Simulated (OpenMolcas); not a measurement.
# CCSD(T)/ANO-L-VDZ run of BCl2F (dichlorofluoroborane)

What is the vertical singlet–triplet gap of BCl2F (dichlorofluoroborane) at CCSD(T)/ANO-L-VDZ? 

Program for the calculation: OpenMolcas 26.06.

2 further runs of the same task are left out: 1 for a known fault of the program, 1 that didn't finish.

### Step 1. Starting point

BCl2F has 4 atoms, charge 0, and is taken as a singlet. As SMILES, `FB(Cl)Cl`. The shape is that of a GFN2-xTB optimisation.

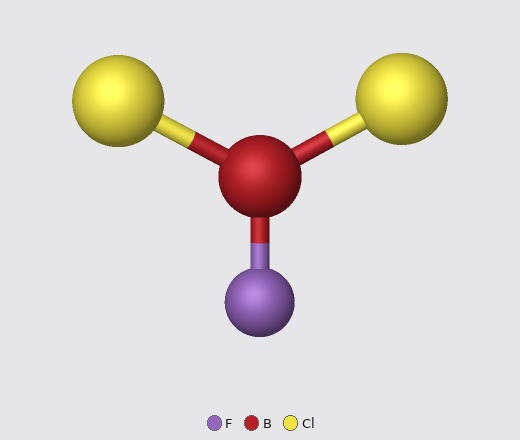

The structure, seen from a chosen angle (fluorine purple, boron red, chlorine yellow).

### Step 2. The energy at CCSD(T)/ANO-L-VDZ

File struct.xyz:

```xyz
4

F      0.114530    -1.157550    -0.772510
B      0.005090    -0.058900    -0.043290
Cl    -1.540110     0.360660     0.561040
Cl     1.420490     0.855790     0.254760
```

File job.input:

```
* BCl2F CCSD(T)

&GATEWAY
 Coord=struct.xyz
 Basis=ANO-L-VDZ
 Group=NoSym

&SEWARD

&SCF
 PrOrbitals=1 1

&RASSCF
 FileOrb=$Project.ScfOrb
 Spin=1
 Nactel=0 0 0
 Inactive=24
 Ras2=0
 OutOrbitals=Canonical
 OrbListing=Nothing

&MOTRA
 JobIph
 Frozen=12

&CCSDT
 CCT
 Triples=2
 Iterations=50
 Extrapolation=5 4
```

The run is started by

```bash
$ export MOLCAS_MEM=1860
$ pymolcas job.input > job.log
```

The log of the run, cut to the lines that bear on the results:

```text
--- Start Module: gateway ---
[...]
--- Stop Module: gateway /rc=_RC_ALL_IS_WELL_ ---
[...]
      Basis functions           44
[...]
       Convergence after  10 Iterations
[...]
::    Total SCF energy                              -1043.2197081600
[...]
      Total spin, S                                     0.0000000000
[...]
      Number of active orbitals                  0
[...]
      Spin quantum number                      0.0
[...]
      Active orbitals                            0
[...]
      Number of CSFs                             1
[...]
      Number of root(s) required                 1
[...]
      Convergence after  4 iterations
[...]
      Natural orbitals and occupation numbers for root  1
      ************************************************************************************************************************
      *                                                    Final results                                                     *
      ************************************************************************************************************************
[...]
::    RASSCF root number  1 Total energy:  -1043.21970816
[...]
      Total electronic charge=   48.000000
      Total            charge=   -0.000000
[...]
      Dipole Moment (debye):
      Origin of the operator (angstrom)=   -0.0195    0.1991    0.1338
                   X= -5.0824E-02               Y=  4.6385E-01               Z=  2.9056E-01           Total=  5.4970E-01
      Quadrupole Moment (debye*angstrom):
[...]
--- Start Module: motra ---
[...]
      *** WARNING: Default frozen orbitals is overwritten by user input.
      *** Default values:  12
[...]
--- Stop Module: motra /rc=_RC_ALL_IS_WELL_ ---
--- Start Module: ccsdt ---
[...]
      Convergence after                    13  Iterations
      Total energy (diff) :   -1043.48091932       0.00000009
[...]
 METHOD                       : CCSD+T(CCSD)+<T3(1)WT1> = CCSD(T)
[...]
       CCSD     =     -1043.4809193198093
[...]
--- Stop Module: ccsdt /rc=_RC_ALL_IS_WELL_ ---
[...]
```

It took 4.5 s on 1 thread of Arm Neoverse V1, shared host; peak memory 0.38 GiB.

### Step 3. The triplet, same level

struct.xyz is that of step 2.

File job.input:

```
>>> EXPORT MOLCAS_PRINT=2

&gateway
 coord
 struct.xyz
 basis
 ANO-L-VDZ
 group
 NoSym

&seward

&scf
 uhf
 spin
 3
 prorbitals
 1 1

&rasscf
 fileorb
 $Project.UnaOrb
 spin
 3
 nactel
 2 0 0
 inactive
 23
 ras2
 2
 outorbitals
 Canonical
 orblisting
 Nothing

&motra
 jobiph
 frozen
 12

&ccsdt
 cct
 triples
 3
 iterations
 50
 extrapolation
 5 4
```

The run is started by

```bash
$ export MOLCAS_MEM=1860
$ pymolcas job.input > job.log
```

The log of the run, cut to the lines that bear on the results:

```text
--- Start Module: gateway ---
[...]
--- Stop Module: gateway /rc=_RC_ALL_IS_WELL_ ---
[...]
      Basis functions           44
[...]
       Convergence after  23 Iterations
[...]
::    Total SCF energy                              -1042.9557471635
[...]
      Total spin, S                                     1.0086774978
[...]
      Number of active orbitals                  2
[...]
      Spin quantum number                      1.0
[...]
      Active orbitals                            2
[...]
      Number of CSFs                             1
[...]
      Number of root(s) required                 1
[...]
      Convergence after 13 iterations
[...]
      printout of CI-coefficients larger than  0.05 for root  1
      energy=   -1042.948216
      conf/sym  11     Coeff  Weight
             1  uu   1.00000 1.00000
      Natural orbitals and occupation numbers for root  1
      sym 1:   1.000000   1.000000
      ************************************************************************************************************************
      *                                                    Final results                                                     *
[...]
::    RASSCF root number  1 Total energy:  -1042.94821585
[...]
      Total electronic charge=   48.000000
      Total            charge=   -0.000000
[...]
      Dipole Moment (debye):
      Origin of the operator (angstrom)=   -0.0195    0.1991    0.1338
                   X= -2.2607E-01               Y=  2.1808E+00               Z=  1.4971E+00           Total=  2.6548E+00
      Quadrupole Moment (debye*angstrom):
[...]
--- Start Module: motra ---
[...]
      *** WARNING: Default frozen orbitals is overwritten by user input.
      *** Default values:  12
[...]
--- Stop Module: motra /rc=_RC_ALL_IS_WELL_ ---
--- Start Module: ccsdt ---
[...]
      Convergence after                    20  Iterations
      Total energy (diff) :   -1043.21134954       0.00000003
[...]
 METHOD                       : CCSD+T(CCSD)+<T3(1)WT1>+<T3(1)UT2> = CCSD(T)
[...]
       CCSD     =     -1043.2113495430488
[...]
--- Stop Module: ccsdt /rc=_RC_ALL_IS_WELL_ ---
[...]
```

Run time: 6.3 s. Hardware: 1 thread of Arm Neoverse V1, shared host; peak memory 0.38 GiB.

### Step 4. What came out

Level: CCSD(T)/ANO-L-VDZ, 12 core orbitals frozen.

| quantity | value |
| --- | --- |
| singlet: total energy | -1043.48746 Eh |
| singlet: dipole moment (mean-field density) | 0.55 D |
| singlet: HOMO energy (Hartree–Fock orbitals) | -13.46 eV |
| singlet: LUMO energy (Hartree–Fock orbitals) | 1.74 eV |
| singlet: HOMO–LUMO gap (Hartree–Fock orbitals) | 15.20 eV |
| singlet: correlation energy (12 core orbitals frozen) | -267.8 mEh |
| singlet: (T) correction | -6.54 mEh |
| triplet: total energy | -1043.21709 Eh |
| triplet: (T) correction | -5.74 mEh |
| vertical energy of the triplet above the singlet | 7.357 eV |

In words: At this shape the triplet lies 7.36 eV (170 kcal/mol) above the singlet. Mulliken charges (singlet) of the mean-field density run from -0.34 on F1 to +0.31 on B2. The triples (singlet) make up 2.4 % of the correlation energy.
